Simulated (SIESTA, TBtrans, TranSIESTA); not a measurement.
# Transport through 11 atomic layers of InAs(001), As-terminated, between Mo(100) leads (relaxed at zero bias, lead layers held), part 4 of 4

Aim: how much does the transmission of 11 atomic layers of InAs(001), As-terminated, between Mo(100) leads (relaxed at zero bias, lead layers held) hang on the level of theory, and what does each level cost? The current runs along the third cell vector; the first and last atoms are layers of the leads.

SIESTA 5.4.2, TranSIESTA 5.4.2 and TBtrans 5.4.2; PBE, numerical atomic orbitals (DZP), PseudoDojo norm-conserving files converted to PSML; other levels are named step by step (the session's first sound run).

So far, conductance (G₀): step 6 (transmission at zero bias) 0.109; step 8 (case basis SZP, periodic cell) 0.115; step 10 (LDA PseudoDojo norm-conserving, case functional LDA, periodic …) 0.109.

## Step 12: T(E) at 0 V (run 2)

This step: PBE, numerical atomic orbitals (DZP), PseudoDojo norm-conserving files converted to PSML; Hamiltonian of the periodic cell between leads' self-energies (TBtrans 5.4.2).

TBT.fdf

```
TS.Voltage 0 eV
TBT.HS DEV.TSHS
%block TBT.k
  24 0 0 0.0
  0 24 0 0.0
  0 0 1 0.0
%endblock TBT.k
%block TBT.Contour.line
  from -0.62 eV to 0.62 eV
  delta 0.04 eV
  method mid-rule
%endblock TBT.Contour.line
TBT.T.Bulk true
TBT.DOS.Gf true
TBT.T.Eig 0
TBT.Elecs.Eta 0.0001 eV
%include DEV.fdf
```

Command:

```bash
$ OMP_NUM_THREADS=1 mpirun -n 4 tbtrans TBT.fdf > dense.tbt0.out
```

The log of the run:

```text
[set-up: chosen lines alone; mixer, timer, moment and ruler lines and repeats of a warning are left out throughout]
                           *  WELCOME TO TBtrans  *
reinit: Reading from file TBT.fdf
reinit: System Label: DEV
tbt: Number of transport k-points = 290
tbt: Electronic temperature (reference)             =  300.0000 K
tbt: No applied bias
tbt:           >> Electrodes <<
tbt: >> Left
tbt:   Chemical shift                               =    0.000000 eV
tbt:   Electronic temperature                       =  300.000000 K
[...]
Overlap          :  S(122,7608)|@R=2 = -0.528E-11
 Right principal cell is extending out with 128 elements:
    Atom 1 connects with atom 7
    Orbital 8 connects with orbital 122
    Hamiltonian value: |H(8,11522)|@R=-2 =  0.431E-06 eV
    Overlap          :  S(8,11522)|@R=-2 = -0.528E-11
Region (21): [A]-device
  [ 9 -- 29 ]
  [ 1 -- 8 ]
  [ 9 -- 14 ]
  [ 30 -- 37 ]
  [ 22 -- 29 ]
Region (4): [TRI] device region
tbt: [memory] sum of electrode and sparse: 20.162 MB
tbt: Estimated file size of DEV.TBT.nc: 23.851 MB
[...]
Currents (ensure entire Fermi function window):
Left -> Right, V [V] / I [A]:  0.00000     V /  0.00000     A
Left -> Right, V [V] / P [W]:  0.00000     V /  0.00000     W
```

The job ended after 15 min (4 MPI ranks of Arm Neoverse V1, shared host; peak memory 0.27 GiB).

One spin. The transmission by energy, zero at the Fermi level:

| energy (eV) | transmission |
| --- | --- |
| -0.600 | 0.0296 |
| -0.520 | 0.0120 |
| -0.400 | 0.0354 |
| -0.320 | 0.0434 |
| -0.240 | 0.0546 |
| -0.120 | 0.0986 |
| -0.040 | 0.104 |
| 0.000 | 0.112 |
| 0.040 | 0.110 |
| 0.120 | 0.0617 |
| 0.240 | 0.0267 |
| 0.320 | 0.0360 |
| 0.400 | 0.0439 |
| 0.520 | 0.0763 |
| 0.600 | 0.108 |

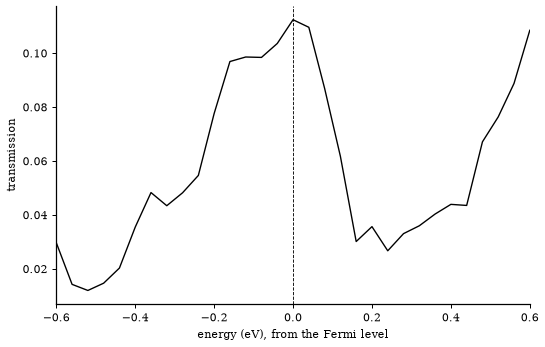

Transmission against energy.

The conductance is 0.105 G0, 3.4 % under that of the case periodic cell. Per area that is a resistance of 0.0245 Ω µm².

## Step 13: The ladder of levels

This step: transmission of one junction over levels of basis, functional and code, with cost (SIESTA post-processed).

The levels are set side by side. They share one geometry, unless a row names other leads, so they differ by the settings that each row names.

Times from shared hosts; unsound rungs are left out. Ladder, by row:

| level | program | T at E_F, sum over listed spins | conductance (G0) | r.m.s. of T(E) from the first row | core-minutes, all zero-bias steps |
| --- | --- | --- | --- | --- | --- |
| periodic cell | TBtrans | 0.1263 | 0.1088 | 0 | 51.84 |
| basis SZP, periodic cell | TBtrans | 0.1311 | 0.1148 | 0.006777 | 22.42 |
| functional LDA, periodic cell | TBtrans | 0.1276 | 0.1089 | 0.01043 | 53 |
| periodic cell, transverse k mesh 24×24 | TBtrans | 0.1124 | 0.1051 | 0.00915 | 97.47 |

1e-10 stands for smaller values and for energies where a level's lead has no channel. Transmission against energy, zero at the Fermi level:

| energy (eV) | periodic cell | basis SZP, periodic cell | functional LDA, periodic cell | periodic cell, transverse k mesh … |
| --- | --- | --- | --- | --- |
| -0.600 | 0.0250 | 0.0170 | 0.0376 | 0.0296 |
| -0.480 | 0.0160 | 0.0118 | 0.0266 | 0.0147 |
| -0.400 | 0.0271 | 0.0288 | 0.0355 | 0.0354 |
| -0.280 | 0.0589 | 0.0653 | 0.0736 | 0.0482 |
| -0.160 | 0.0814 | 0.0769 | 0.0917 | 0.0969 |
| -0.040 | 0.0953 | 0.101 | 0.0970 | 0.104 |
| 0.000 | 0.126 | 0.131 | 0.128 | 0.112 |
| 0.040 | 0.119 | 0.128 | 0.107 | 0.110 |
| 0.160 | 0.0230 | 0.0231 | 0.0255 | 0.0301 |
| 0.280 | 0.0399 | 0.0218 | 0.0407 | 0.0330 |
| 0.400 | 0.0418 | 0.0378 | 0.0523 | 0.0439 |
| 0.480 | 0.0608 | 0.0556 | 0.0777 | 0.0671 |
| 0.600 | 0.120 | 0.117 | 0.130 | 0.108 |

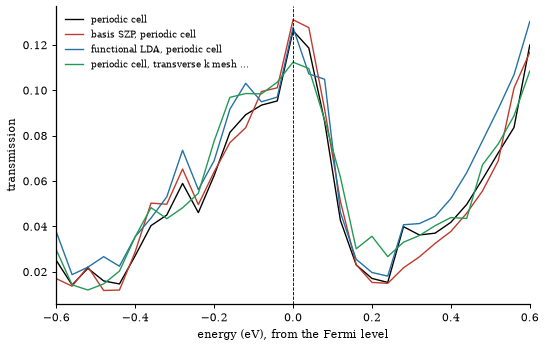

Transmission, plotted against energy.

## Step 14: Summary of results

| Quantity | Value |
| --- | --- |
| conductance, periodic cell | 0.109 G₀ |
| conductance, basis SZP, periodic cell | 0.115 G₀ |
| conductance, functional LDA, periodic cell | 0.109 G₀ |
| conductance, periodic cell, transverse k mesh 24×24 | 0.105 G₀ |
| largest force component left on a free atom in the relaxation shown, at its settings | 0.0752 eV/Å |

What this shows: The conductance is 0.109 G0 by periodic cell and spans 0.105 (periodic cell, transverse k mesh 24×24) to 0.115 G0 (basis SZP, periodic cell) over the 4 levels of the ladder counted here; side tests aren't counted. So the choice hardly matters here. In the case periodic cell the junction passes 3.3 % of what the lead's channels allow. Among rungs that give a conductance the cost spans 22 to 97 core-minutes on shared hosts, where costs within about 30 % count as alike and the number of cycles enters too; among the ladder's rungs the cheapest within 10 % of the conductance by periodic cell is basis SZP, periodic cell, a match at the Fermi level that need not hold over the whole curve. In the case periodic cell T(E) doesn't run one way near the Fermi level; it lies from 0.086 to 0.13 within 0.08 eV. T(E) is not on one transverse mesh throughout (12×12 and 24×24), so differences between cases hold the meshes' errors too. The barrier is strained to the lead's lattice, with one termination and registry; semilocal functionals give it too small a gap. Of the session's 16 records, 4 are not shown: repeated electrode runs and relaxations, cycles of the same form as earlier ones, some side tests of settings, or summaries that rest on unsound runs.

[Logs are printed without paths, hosts, clocks, repeated set-up lines and the standing remarks that a program may print on its own settings, such as how far it seeks lower states.]

[Hosts, paths, dates, database ids (printed as entryN), source tags and the programs' standing remarks are cut or masked in the printed files.]

[The hand estimate by Mott's formula is printed only where it lies within 25 % of the full integral.]
